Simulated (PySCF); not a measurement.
C₃H₇GeN₃ (SMILES Cc1nnc[n]1[GeH3])

Input

```
{"job": {"kind": "uv", "xc": "CAM-B3LYP", "basis": "def2-SVPD", "nstates": 8, "ntriplets": 3}, "charge": 0, "multiplicity": 1}
C      1.712579    -0.807511     0.146554
C      0.932705     0.435968    -0.045383
N      1.407017     1.631183    -0.208066
N      0.367974     2.478420    -0.351801
C     -0.715251     1.781038    -0.273064
N     -0.443457     0.451480    -0.074824
Ge    -1.614519    -0.951917     0.106390
H      1.502857    -1.511541    -0.660999
H      1.446313    -1.277760     1.095073
H      2.771088    -0.565166     0.148296
H     -1.712524     2.167650    -0.349538
H     -1.349700    -1.579623     1.435187
H     -1.334699    -1.906632    -1.007287
H     -2.971059    -0.346063     0.017296
```

Run with:

```sh
OMP_NUM_THREADS=1 python probes_run.py task.json out
```

Geometry: GFN2-xTB.

Level of theory: CAM-B3LYP/def2-SVPD, SCF density, gas phase (PySCF).

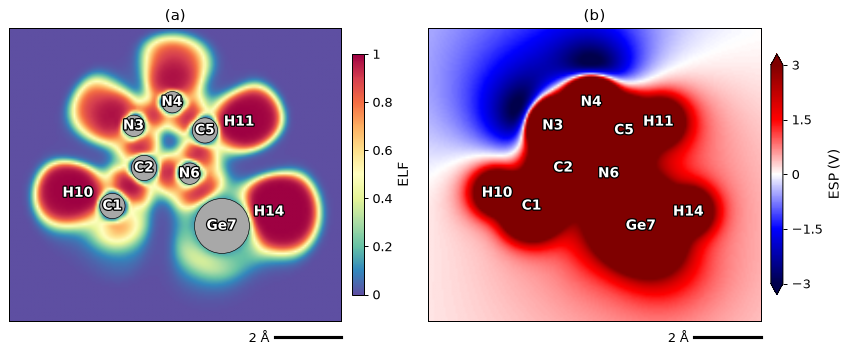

Figure 1. (a) ELF; (b) molecular electrostatic potential on the plane of atoms N6, C5 and H11. Grey discs cover the atomic cores in the ELF map.

Q: Interpret the plot.

A: The section cuts through C, N, Ge and H sites. C–N (1.29 Å): the ELF peaks at about 0.90 between the atoms, as expected for a covalent bond. N–N (1.35 Å): the ELF peaks at about 0.90 between the atoms: a covalent bond. C–C (1.48 Å): the ELF peaks at about 0.95 between the atoms, as expected for a covalent bond. Ge–N (1.84 Å): the ELF peaks at about 0.90 in the valence shell of N, 0.6 Å from its nucleus, and is about 0.50 at the midpoint. C–H (1.07 Å): the ELF climbs to about 1 towards the hydrogen, as it does in any bond to H; an ordinary covalent bond to hydrogen. The ELF also peaks beside N3 and N4, away from the bonds: lone-pair regions. In this plane, outside the dense part of the molecule, the potential is most negative (−3.1 V) near N4.

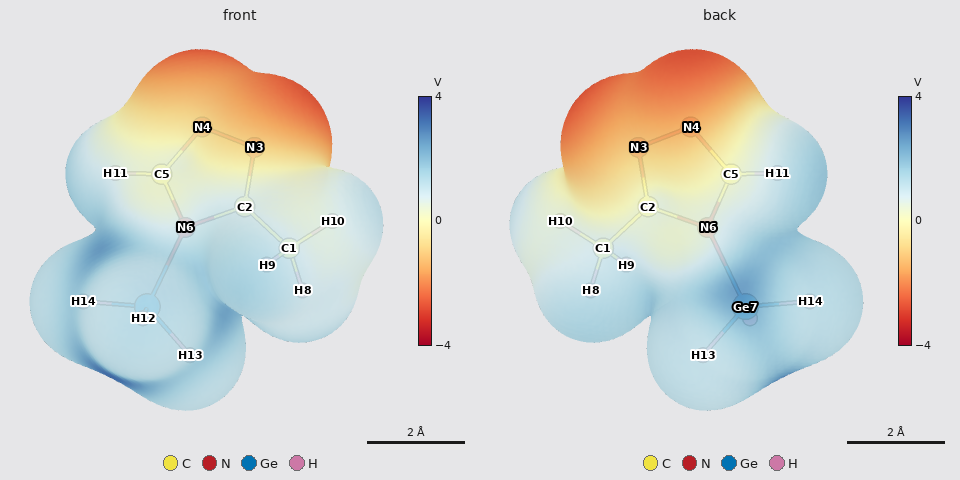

Figure 2. The molecular electrostatic potential painted on the density surface at 0.004 e/bohr³, seen from the front and from behind; red is negative and blue positive.

Q: Describe the electrostatic potential map.

A: The most negative region (about −2.7 V, or −62 kcal/mol for a unit charge) lies over N3 and N4, the most positive (about +3.1 V, or +71 kcal/mol for a unit charge) over Ge7.

Q: How polar is the molecule by this calculation?

A: Its dipole moment is 6.36 D.

Timing: the TDDFT CAM-B3LYP/def2-SVPD run behind this (14 atoms in its input) took 49 s of wall time on one thread of Arm Neoverse V2, with a peak memory of 1 GiB. The host was shared with other jobs, which can slow a run.
